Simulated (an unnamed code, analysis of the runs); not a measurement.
# Scatterers in a linear Sn chain, part 3 of 5

Wanted: T(E), conductance and thermopower of the chain with each of a few defects.

unnamed code; DFT LDA, plane waves, PAW; relaxation of a chain's period (the session's first sound run).

So far, conductance of the lead as this run defines it (G₀): step 3 (the wire at its relaxed period) 3.00.

## 5. Transmission between the leads, defect S placed at the side, bridge site

This step: DFT LDA, plane waves, PAW; transmission of a junction in a chain (unnamed code).

The cell is now read as a scatterer between two semi-infinite leads, named by two sites one period apart. The scattering states in its self-consistent potential are matched to the leads' states at each energy. One point across is taken, as for a wire in vacuum.

input.yaml reads:

```yaml
crystal:
  lattice:
    - [7.5, 0.0, 0.0]
    - [0.0, 7.5, 0.0]
    - [0.0, 0.0, 31.9224208059]
  atoms:
    - { symbol: Sn, position: [0.5, 0.5, 0.0] }
    - { symbol: Sn, position: [0.5, 0.5, 0.083333333] }
    - { symbol: Sn, position: [0.5, 0.5, 0.166666667] }
    - { symbol: Sn, position: [0.5, 0.5, 0.25] }
    - { symbol: Sn, position: [0.5, 0.5994140744, 0.3336080506] }
    - { symbol: Sn, position: [0.5, 0.6815867411, 0.415735862] }
    - { symbol: Sn, position: [0.5, 0.4444174306, 0.4879693931] }
    - { symbol: Sn, position: [0.5, 0.4216475983, 0.5901551999] }
    - { symbol: Sn, position: [0.5, 0.6144710319, 0.6702836746] }
    - { symbol: Sn, position: [0.5, 0.5, 0.75] }
    - { symbol: Sn, position: [0.5, 0.5, 0.833333333] }
    - { symbol: Sn, position: [0.5, 0.5, 0.916666667] }
    - { symbol: S, position: [0.5, 0.6760713803, 0.5424709356] }
kpoints:
  mp_grid: { grid: [1, 1, 4] }
scf:
  occupations: { method: fermi_dirac, width: 0.05 }
hamiltonian:
  xc: lda
output:
  transmission:
    e_range: [-2, 2]
    de: 0.035
    kmesh: [1, 1]
    reduced_basis: true
    leads: [[11, 0]]
  dos: { projected: true, e_range: [-4, 3] }
  write_potential: true
  write_density: true
  volumetric_format: npy
```

Launch:

```console
dft run input.yaml --threads 4 --pin off --max-ram 8192MiB --backend cpu --events-out ev --progress --plain --runs-dir out
```

Numbers of over 12 decimals in the logs are rounded to 6 here.

The program printed:

```text
[...]
Crystal: 13 atoms, lattice volume = 1795.636 Å³
Basis set: ecut = 420 eV, 35195 PW (Γ)
Bands: 105, of which v1, the nominal top of the filled ones, is band 87 counted from 1 (86 counted from 0)
Symmetry: 2 space group operations
[...]
k-points: 3 of 4 (time reversal used)
[...]
SCF iter   1: F=—  HF=-71405.783526 eV  |F-HF|=—  |Δ(HF+E_count)|=         —  Δρ=4.35e-3  dr2=2.15e0  ethr=1.77e-3  ⟨swp⟩=6.0  Hψ=1163  notcnv=0  defer=1
[...]
SCF iter  10: F=-71405.622868 eV  HF=-71405.622868 eV  |F-HF|=1.58e-8  |Δ(HF+E_count)|=   1.26e-8  Δρ=6.17e-7  dr2=2.25e-8  ethr=5.75e-11  ⟨swp⟩=12.0  Hψ=1163  notcnv=0
SCF 1 converged in 10 iterations: F = -71405.622868 eV  dr2 = 2.25e-8
[...]
transmission: 40 of 240 steps passed
transmission: 80 of 240 steps passed
[...]
transmission: 240 of 240 steps passed
WARN: The output density's exchange-correlation potential varies sharply where the density is thin. Do not read a vacuum level from v_tot or v_xc, or from such a field of the output density. On a cell that repeats whose density bears no net charge and no dipole along the vacuum's axis use v_es (v_loc + v_h of the components); under efield.dipole_correction with no amplitude use v_es + v_field, which holds any externa [...]
SCF converged after 10 iterations
Free energy (F): -71405.622868 eV
[...]
Internal energy: -71405.529651 eV  (E = F + TS)
E sigma→0 (E₀):  -71405.576259 eV
Entropy (-TS):   -0.093218 eV (-7.171 meV/atom)
Fermi energy:    -1.738088 eV
[...]
--- Band table (eV) ---
  k-point 0: bands = [... 83 lower, -2.2260, -2.0341, -2.0181, -1.8850, -1.6068, -1.5192, -1.3043, -1.0310, ... 14 higher]
  k-point 1: bands = [... 83 lower, -2.2527, -2.0561, -1.9773, -1.8489, -1.6546, -1.4749, -1.2674, -1.1949, ... 14 higher]
  k-point 2: bands = [... 83 lower, -2.2004, -2.1563, -1.9333, -1.7466, -1.7045, -1.4755, -1.2939, -1.2355, ... 14 higher]
--- Transmission ---
  basis      : 497 plane waves across, 40 finite elements along
  points     : 1, standing for a mesh of 1 x 1
[...]
crystal 0  : Sn1, at the sites [11, 0], period 2.6602 Å, over 18.62 Å; its Hamiltonian steps by up to 73.6 meV: too much for a lead, lay more layers or, if its atoms are ordered, name the step of that order
[...]
filled         : 11.8 meV over the level at which it is neutral
    channels       : 3.000000e0 a spin
[...]
junction   : crystal 0 to crystal 0, 0.63 to 29.89 Å
    transmission   : 9.650095e-1 a spin
    error estimate : 1.489301e-4 a spin from the reduction of the transverse basis, at the most 4.342387e-4 at -0.705000 eV
    conductance    : 1.3240e14 S/m² at 300 K (1.3234e14 on every other energy)
    error estimate : 0.0 % from the energy spacing and 0.0 % from band edges of the leads and from resonances (wavevectors taken as independent; lower de), 0.0 % from the reduction of the transverse basis, 10.2 % from the steps of its leads' Hamiltonians or their offsets (lay more layers), 0.8 % from the distance to neutral
    resistance     : 5.1329e-3 Ω µm² beyond half of each lead's own
```

Wall time 49 s (4 threads of Arm Neoverse V2, shared host); peak memory 2.3 GiB.

Numbers from this step:

| Quantity | Value |
| --- | --- |
| energy at zero smearing | -71405.5763 eV |
| transmission at the energy nearest the Fermi level, one spin | 0.9650 |
| step of the lead's Hamiltonian | 73.6 meV |
| conductance of the junction | 0.9612 G₀ |

Table of transmission, one spin by energy, zero at the Fermi level:

| energy (eV) | transmission, one spin |
| --- | --- |
| -2.0000 | 0.0100 |
| -1.7550 | 0.00326 |
| -1.5100 | 0.0447 |
| -1.2650 | 0.180 |
| -0.9850 | 0.858 |
| -0.9500 | 0.953 |
| -0.7400 | 0.805 |
| -0.4950 | 1.11 |
| -0.4600 | 1.12 |
| -0.2500 | 1.09 |
| -0.0050 | 0.965 |
| 0.2400 | 0.815 |
| 0.4850 | 0.727 |
| 0.7650 | 0.672 |
| 1.0100 | 0.791 |
| 1.2550 | 0.876 |
| 1.3600 | 0.882 |
| 1.5000 | 0.873 |
| 1.7450 | 0.850 |

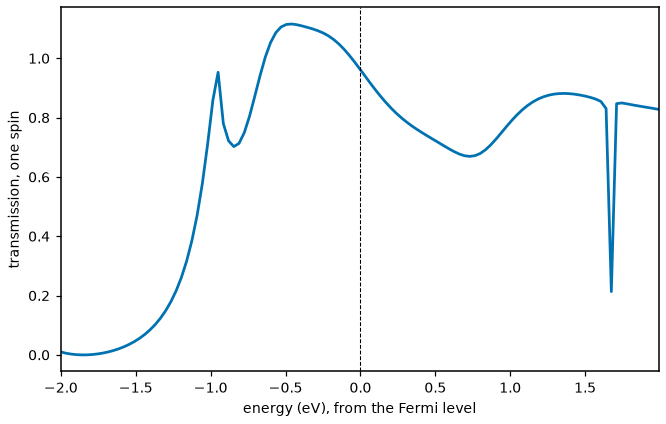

Transmission, one spin against energy.

Open channels of the lead, one spin against energy, zero at the Fermi level:

| energy (eV) | open channels of the lead, one spin |
| --- | --- |
| -2.000 | 1 |
| -1.510 | 1 |
| -0.985 | 1 |
| -0.495 | 3 |
| -0.005 | 3 |
| 0.485 | 3 |
| 1.010 | 3 |
| 1.500 | 3 |

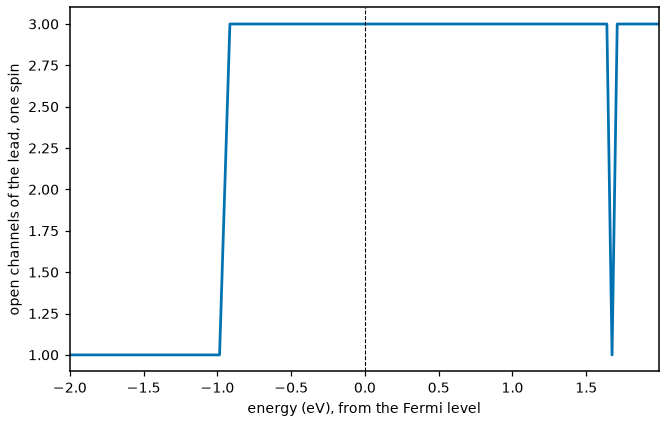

Open channels of the lead, one spin, plotted against energy.

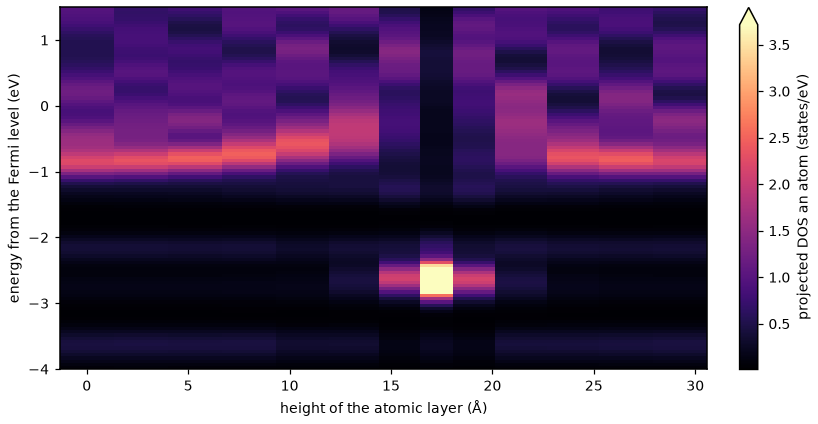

Projected DOS an atom over height of the atomic layer and energy from the Fermi level. Layers: Sn Sn Sn Sn Sn Sn Sn S Sn Sn Sn Sn Sn (hydrogen named only where alone); broadened by a Gaussian of 0.15 eV, since few k-points sample the long cell.

By hand: the program gives 1.3240 × 10^14 S/m² over the cell's cross-section of 56.25 Å² = 5.625 × 10^-19 m², so one cell conducts 7.447 × 10^-5 S. Divided by G0 = 2e²/h = 7.748 × 10^-5 S this is 0.961 G0, a resistance of 13.4 kΩ.

The conductance is 0.961 G₀, with 3 channels a spin open in the lead. The lead's Hamiltonian steps by 73.6 meV, which the program calls too much for a lead. The largest term of the program's error estimate is 10 %.

## 6. Landauer integrals

This step: Landauer integrals over the computed T(E), interpolated linearly between its energies (analysis of the runs above).

Conductance and thermopower are moments of T(E) over the thermal window; sliding the window along E stands for a gate that leaves T(E) rigid.

Numbers from this step:

```
conductance at 300 K, interpolated from T(E) : 0.9611 G₀
thermopower at 300 K                         : 5.027 μV/K
Lorenz number over L0                        : 0.9969
```

T(E) held rigid; rough near sharp steps of T(E). The conductance at 300 K by shift of the leads' level:

| shift of the leads' level (eV) | conductance at 300 K (G₀) |
| --- | --- |
| -1.6 | 0.0242 |
| -1.4 | 0.0895 |
| -1.2 | 0.264 |
| -1.0 | 0.761 |
| -0.8 | 0.744 |
| -0.6 | 1.04 |
| -0.4 | 1.11 |
| -0.2 | 1.07 |
| 0.0 | 0.961 |
| 0.2 | 0.836 |
| 0.4 | 0.754 |
| 0.6 | 0.694 |
| 0.8 | 0.684 |
| 1.0 | 0.784 |
| 1.2 | 0.864 |
| 1.4 | 0.880 |
| 1.6 | 0.807 |

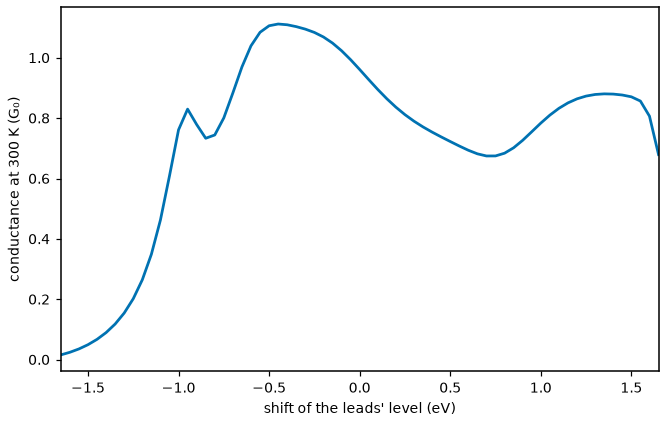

Conductance at 300 K, plotted against shift of the leads' level.

T(E) held rigid; rough near sharp steps of T(E). Table of thermopower at 300 K by shift of the leads' level:

| shift of the leads' level (eV) | thermopower at 300 K (μV/K) |
| --- | --- |
| -1.50 | -47.2 |
| -1.25 | -40.0 |
| -1.00 | -22.3 |
| -0.75 | -12.8 |
| -0.50 | -1.80 |
| -0.25 | 1.75 |
| 0.00 | 5.03 |
| 0.25 | 4.19 |
| 0.50 | 3.06 |
| 0.75 | -0.998 |
| 1.00 | -5.15 |
| 1.25 | -1.21 |
| 1.50 | 1.77 |

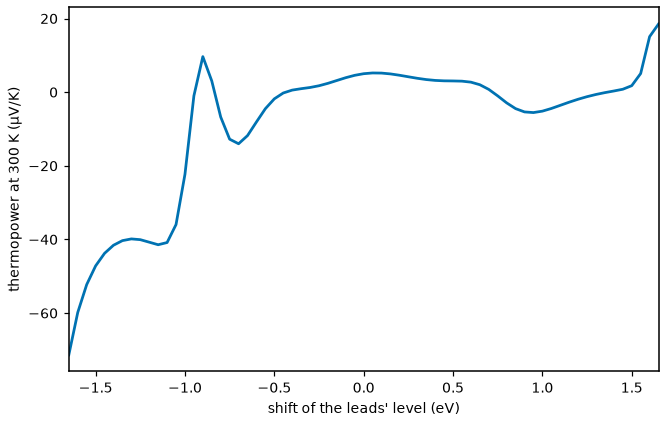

Thermopower at 300 K against shift of the leads' level.

The two levels move by half the bias each and T(E) is held rigid. Table of current from the zero-bias T(E) by bias:

| bias (V) | current from the zero-bias T(E) (μA) |
| --- | --- |
| 0.000 | 0 |
| 0.100 | 7.45 |
| 0.200 | 14.9 |
| 0.300 | 22.3 |
| 0.400 | 29.7 |
| 0.500 | 37.1 |
| 0.600 | 44.4 |
| 0.700 | 51.7 |
| 0.800 | 58.9 |
| 0.900 | 66.1 |
| 1.000 | 73.2 |
| 1.100 | 80.3 |
| 1.200 | 87.1 |
| 1.300 | 93.6 |
| 1.400 | 99.9 |
| 1.500 | 106 |
| 1.600 | 111 |
| 1.700 | 117 |
| 1.800 | 123 |
| 1.900 | 129 |
| 2.000 | 135 |

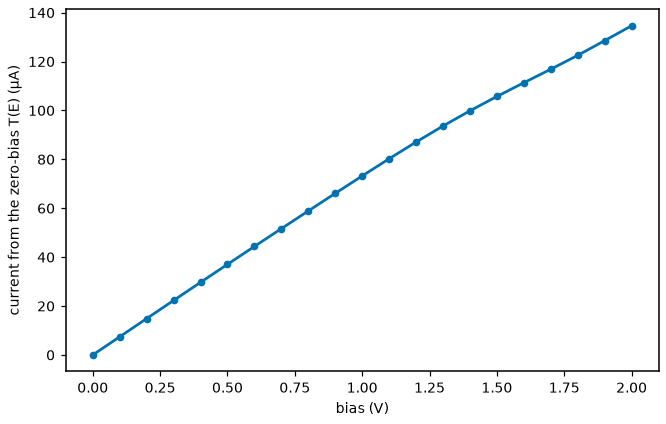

Current from the zero-bias T(E), plotted against bias.

By hand, Mott's formula: S = −(π²k²T/3e) d ln T/dE, and π²k²T/3e = 7.33 μV/K × eV at 300 K. The computed T is 1.01 at -0.075 eV and 0.917 at +0.065 eV, so d ln T/dE ≈ -0.695 per eV and S ≈ 5.09 μV/K, against 5.03 from the integrals.

The thermopower is 5.03 μV/K. The Lorenz ratio is 1.00, where the Wiedemann-Franz law gives 1. Moving the level by up to 0.1 eV either way gives 3.9 to 5.2 μV/K.

[end of part 3 of 5]

[Logs are printed without paths, hosts, clocks, repeated set-up lines and the standing remarks that a program may print on its own settings, such as how far it seeks lower states.]

[Hosts, paths, dates, database ids (printed as entryN), source tags and the programs' standing remarks are cut or masked in the printed files.]
